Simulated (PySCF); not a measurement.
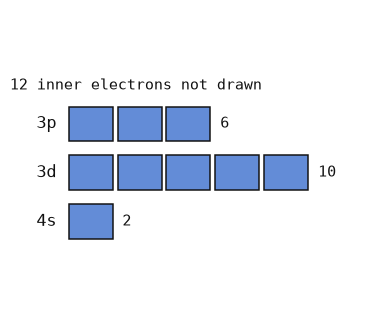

Fig. 1: The outer shells of the nominal configuration: a box for each of the 2l + 1 orbitals, shaded by the share of the shell that is filled, with the electron count at the right.

**Pa⁶¹⁺: atomic calculation**

- system: Pa⁶¹⁺, configuration 1s2 2s2 2p6 3s2 3p6 3d10 4s2, multiplicity 1.
- method: unrestricted TPSSh, even-tempered 18s14p7d4f4g, spin-free X2C-1e, Gaussian nucleus (PySCF)

### Input
```python
from pyscf import gto, scf, dft, mp, cc
mol = gto.M(atom="Pa 0 0 0", charge=61, spin=0, symmetry="D2h",
            basis=gto.etbs([(0, 18, 9.8, 2.5), (1, 14, 13, 2.5), (2, 7, 23, 2.5), (3, 4, 56, 2.7), (4, 4, 84, 2.7)]),
            nucmod="G")
mf = dft.UKS(mol, xc="TPSSH").sfx2c1e()
mf.irrep_nelec = {'Ag': (6, 6), 'B1g': (1, 1), 'B2g': (1, 1), 'B3g': (1, 1), 'B1u': (2, 2), 'B2u': (2, 2), 'B3u': (2, 2)}
mf.kernel()
```

The script is an equivalent of what the driver set up; the driver started from orbitals of its own, so the log can be shorter than this script's would be, and it computed the properties (radii, ⟨L²⟩, response) afterwards. It held the occupations shell by shell, which the script's counts by irreducible representation don't always enforce.

### Output (extracts)
```
damping factor = 0
level_shift factor = 0
DIIS = <class 'pyscf.scf.diis.CDIIS'>
diis_start_cycle = 1
diis_space = 10
diis_damp = 0
SCF conv_tol = 1e-09
SCF conv_tol_grad = None
number electrons alpha = 15  beta = 15
XC functionals = TPSSH
    V. N. Staroverov, G. E. Scuseria, J. Tao, and J. P. Perdew.,  J. Chem. Phys. 119, 12129 (2003)
cycle= 1 E= -24046.4514353559  delta_E= -0.0155  |g|= 0.0441  |ddm|= 0.0773
cycle= 2 E= -24046.4514400322  delta_E= -4.68e-06  |g|= 0.00486  |ddm|= 0.0019
cycle= 3 E= -24046.4514401308  delta_E= -9.86e-08  |g|= 0.000426  |ddm|= 0.000182
cycle= 4 E= -24046.4514401314  delta_E= -6e-10  |g|= 2.44e-06  |ddm|= 1.25e-05
converged SCF energy = -24046.4514401314  <S^2> = -2.3092639e-14  2S+1 = 1
```

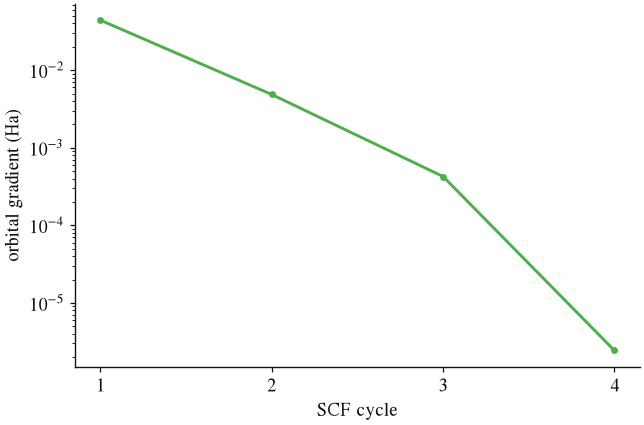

Fig. 2: Convergence: orbital gradient against the SCF cycle. The residual falls at every step. It goes from 0.044 to 2.4×10⁻⁶ in 4 steps.

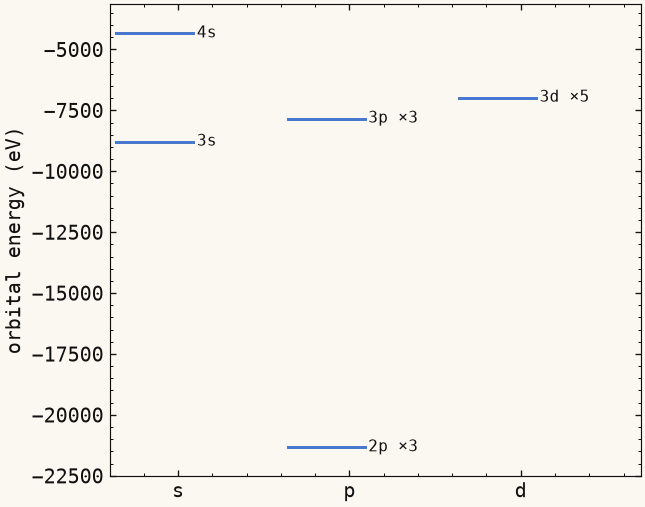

Fig. 3: Orbital energies of the mean field, from the top down to −21.33 keV, by angular momentum; ×n counts the orbitals under one label. The highest filled orbital is 4s at −4339 eV, the lowest empty one p at −3982 eV.

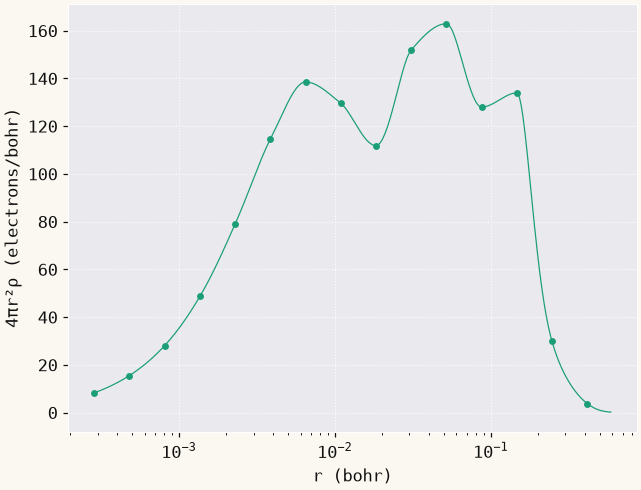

Fig. 4: Spherically averaged radial density 4πr²ρ of the mean field; markers are the stored points, which are sparse, and the line is a monotone interpolation between them. The largest stored value is 163 electrons/bohr at r = 0.052 bohr. Root-mean-square radii of the shells: 2p 0.0590, 2s 0.0628, 3d 0.146, 3s 0.158, 3p 0.161, 4s 0.316 bohr.

### Results in brief

| quantity | value |
| --- | --- |
| outcome | converged |
| total energy | −24046.4514 hartree |
| SCF iterations | 4 |
| hardware | 1 CPU thread, shared host |
| CPU time | 4.5 s (integrals apart) |

### Remarks

Radii and densities are those of the two-component orbitals, without the picture-change correction, so the innermost s shells come out slightly too small (about 1 % for 1s near Z = 40, more for heavier atoms).
